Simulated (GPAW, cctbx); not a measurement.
# Bonding in MgO as X-rays see it

Aim: compute the bonding part of the density of MgO, find which reflections carry it, and see how it biases an ordinary refinement.

The structure was built from the wurtzite structure type, with a starting volume within about 10 % of a database entry's, and then relaxed; it need not be the stable form. All numbers below are calculated.

## 1. Find the equilibrium geometry

The density hangs on the geometry, so cell and atoms are relaxed first, with the symmetry held. The cutoff is set higher than for the density because stress converges slowly with plane waves.

Settings: GPAW 26.7.0, PBE, 900 eV, 5×5×3 k-points (along the axes of the calculation cell), Fermi–Dirac width 0.05 eV, BFGS to 0.03 eV/Å.

```text
cell
1.0
     3.132497846    0.000000000    0.000000000
    -1.566248923    2.712822712    0.000000000
     0.000000000    0.000000000    5.063036944
Mg O
2 2
Direct
0.333333333 0.666666667 0.000000000
0.666666667 0.333333333 0.500000000
0.333333333 0.666666667 0.377000000
0.666666667 0.333333333 0.877000000
```

```console
$ OMP_NUM_THREADS=1 mpirun -n 4 gpaw python run.py > gpaw.log
```

```text
BFGS:    0      -23.799514        1.382523
BFGS:    1      -23.871889        1.238273
BFGS:    2      -24.131825        0.252580
BFGS:    3      -24.137875        0.176228
...
BFGS:    9      -24.145691        0.095942
BFGS:   10      -24.147503        0.055928
BFGS:   11      -24.148270        0.022251
cell  3.3153 3.3153 5.1214  90.00 90.00 120.00
volume 48.748 A^3, largest force 0.017 eV/A, largest stress 0.29 GPa
```

The cell moved far, while the k-mesh and basis were chosen for the start, so the final shape may be somewhat biased.

After 11 steps the volume has changed by +13.3 % and the energy by -0.349 eV; the largest stress left is 0.29 GPa. It took 85 s on 4 cores of Arm Neoverse N1 (shared host), peak memory 0.86 GiB.

Relaxed structure: P6_3mc (no. 186), a = 3.3153 Å, b = 3.3153 Å, c = 5.1214 Å, α = 90.00°, β = 90.00°, γ = 120.00°.

| atom | mult. | x | y | z |
| --- | --- | --- | --- | --- |
| Mg1 | 2 | 1/3 | 2/3 | 0.9928 |
| O1 | 2 | 1/3 | 2/3 | 0.3842 |

## 2. Density and charge transfer

X-rays see the whole electron density, so the PAW density is rebuilt with its core regions. Subtracting spherical free atoms from the same code cancels the cores and leaves the deformation density Δρ, the part due to bonding.

Settings: PBE, 550 eV, 7×7×4 k-points (along the axes of the calculation cell), Fermi–Dirac width 0.05 eV; primitive cell of 4 atoms.

```console
$ OMP_NUM_THREADS=1 mpirun -n 4 gpaw python run.py > gpaw.log
```

```text
|iter:   1|       0s |  -27.333693 | +0.20 |       |
|iter:   2|       1s |  -26.330494 | -1.28 | -0.91 |
|iter:   3|       2s |  -23.731999 | -0.50 | -0.97 |
...
|iter:   7|       5s |  -23.752958c| -5.60 | -3.21 |
|iter:   8|       6s |  -23.752958c| -7.22 | -4.53c|
|iter:   9|       6s |  -23.752959c| -7.74c| -4.98c|
```

```text
grid (36, 36, 56)  electrons 40.000  moved by bonding 1.168 e
deformation density beyond 0.5 A of the nuclei: max 0.224, min -0.075 e/A^3
atom        x       y       z   Voronoi charge  moment
Mg1    0.3333  0.6667  0.9928      0.434       0.00
Mg2    0.6667  0.3333  0.4928      0.434       0.00
O 3    0.3333  0.6667  0.3843     -0.434       0.00
O 4    0.6667  0.3333  0.8843     -0.434       0.00
mean inner potential of superposed free atoms 13.862 V
total magnetic moment 0.000 muB
```

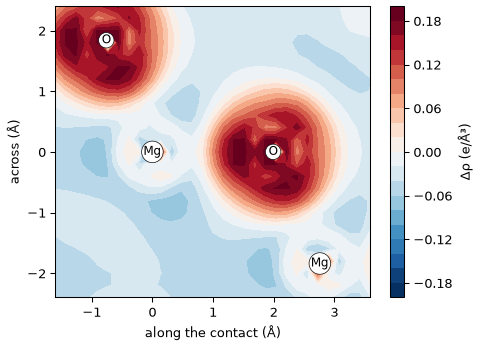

Deformation density in a plane through the shortest contact of the Mg atom at the origin; red gains electrons, blue loses them.

O gains most (-0.43 e) and Mg loses most (+0.43 e), as electronegativity suggests. Such charges fall far short of formal ones, since overlapping free atoms already put density on their neighbours. Along the shortest contact from the Mg atom at the map's origin, Mg–O at 1.99 Å, Δρ is +0.08 e/Å³ at the midpoint and highest, +0.22, 1.41 Å from Mg (points within 0.5 Å of a nucleus left out): the build-up leans to one atom, as in a polar bond or on the flank of an anion. At the midpoints of other shortest contacts it is 0.00 (Mg–Mg, 3.20 Å) and -0.04 (O–O, 3.20 Å) e/Å³. Point values carry grid noise of about 0.01 e/Å³. The run needed 9 iterations, 14 s.

## 3. Structure factors

The Fourier components of Δρ, added to those of the free atoms, give the static X-ray structure factors; the Mott–Bethe relation turns them into the Fourier components V of the potential that fast electrons feel.

```text
static structure factors of the conventional cell: F in electrons, V (Mott-Bethe) in volts
   h  k  l      d  |F| table  |F| free   |F| DFT   change   |V| free  |V| DFT  change %
   1  0  0  2.8711    15.175    15.139    15.620    0.481     3.768    3.395     -9.9
   0  0  2  2.5607    22.859    22.796    23.345    0.550     5.345    5.007     -6.3
   1  0  1  2.5044     9.753     9.753     9.657   -0.096     2.108    2.155      2.2
   1  0  2  1.9111     9.969     9.933    10.063    0.131     2.002    1.954     -2.4
   1  1  0  1.6576    22.983    22.906    23.063    0.157     4.416    4.376     -0.9
   1  0  3  1.4673    15.849    15.801    15.833    0.032     2.849    2.843     -0.2
   2  0  0  1.4356    10.345    10.317    10.260   -0.057     1.876    1.887      0.6
   1  1  2  1.3915    16.212    16.163    16.157   -0.006     2.813    2.816      0.1
   2  0  1  1.3823     7.930     7.886     7.970    0.084     1.061    1.051     -1.0
   0  0  4  1.2803     7.396     7.335     7.475    0.140     0.715    0.695     -2.8
   2  0  2  1.2522     7.433     7.413     7.366   -0.046     1.239    1.247      0.7
   1  0  4  1.1693     3.495     3.464     3.507    0.043     0.323    0.319     -1.3
   2  0  3  1.0987    12.316    12.296    12.294   -0.002     1.996    1.997      0.0
   2  1  0  1.0852     8.032     8.024     8.032    0.008     1.326    1.325     -0.1
```

The largest X-ray change is +0.55 e on 002, 2.4 % of |F|. For electrons V goes as (Z − F)/g², so a change of F counts against Z − F, which is small at low angle and wherever the atoms' terms cancel: |V| of 100 moves by -9.9 % (3.77 to 3.40 V) against +3.2 % in |F|. The last three rows change by 0.04 e or less, against 0.55 e at the top: the effect is concentrated at low angle. The tabulated Hartree–Fock atoms differ from the free DFT atoms by up to 0.08 e, so the choice of reference atom matters too.

## 4. Which functional?

The same geometry is run with other functionals, to see whether the bonding signal is larger than the spread between approximations. Free atoms are LDA for LDA and PBE otherwise; meta-GGAs and hybrids keep PBE cores. Any other changed setting is in the row's label.

```csv
run,ΔF 002 (e),ΔF 100 (e),ΔF 110 (e),q(O) (e),moved (e),time
PBE,+0.550,+0.481,+0.157,-0.434,1.168,14 s
LDA,+0.516,+0.456,+0.144,-0.416,1.112,13 s
r2SCAN,+0.584,+0.503,+0.185,-0.464,1.251,29 s
```

At the base's settings ΔF(002) spans +0.516 to +0.584 e, a spread of 12 % of the PBE value; over the three listed reflections the spread is at most 26 %, so the sign holds and the size hangs on the functional. Times are from shared hosts.

## 5. Refining ordinary atoms against data with bonding

Routine crystallography fits spherical atoms. To see the bias, intensities are simulated from tabulated atoms plus the DFT change ΔF, so that bonding alone can misfit (2970 reflections of the full sphere, merged to the counts below, to 0.4 Å, 1.5 % proportional noise plus counting noise, assumed isotropic U as listed, Δρ smeared by the mean U) and refined with cctbx over different ranges.

```csv
range,data,R1,GooF,U Mg1 (true 0.013),U O1 (true 0.0143),largest shift (Å),"Δρ max, min (e/Å³)"
all data,343,0.0094,1.23,0.0130,0.0143,0.0004,"0.12, -0.08"
"low resolution, d > 0.84",43,0.0086,2.34,0.0134,0.0148,0.0022,"0.09, -0.06"
"high order, d < 0.75",280,0.0096,0.92,0.0130,0.0143,0.0001,"0.04, -0.04"
"occupancies free, d > 0.7",74,0.0079,1.83,0.0131,0.0153,0.0013,"0.10, -0.06"
```

With all data GooF is 1.23, diluted by the many high-angle data; the misfit shows at low resolution; the top residual peak, near noise level, lies 0.52 Å from O and 1.91 Å from Mg. No U is off by more than 3 s.u. at low resolution. With Mg1 held at 1 and the scale free, the other occupancies refine to O1 1.023(0.008), within three s.u. of full.

## 6. Answer

Bonding moves 1.17 e in the primitive cell of MgO and changes the structure factors of the conventional cell in the table above by at most 0.55 e (002, 2.4 %), and among reflections above 2 % of the strongest by up to 3.2 % (100). The shortest bond, Mg–O, has Δρ = +0.08 e/Å³ at its midpoint, on a slope that rises towards one atom. At the base's settings ΔF(002) spans +0.516 to +0.584 e, a spread of 12 % of the PBE value; over the three listed reflections the spread is at most 26 %, so the sign holds and the size hangs on the functional. With all data GooF is 1.23, diluted by the many high-angle data. Limits: static density, frozen cores, no spin–orbit coupling.

[Outputs are excerpts: Python notices, other lines and further rows are left out; steps that failed or that the build refused (PBEsol, TPSS) are not shown.]

[Logs are printed without paths, hosts, clocks, repeated set-up lines and the standing remarks that a program may print on its own settings, such as how far it seeks lower states.]
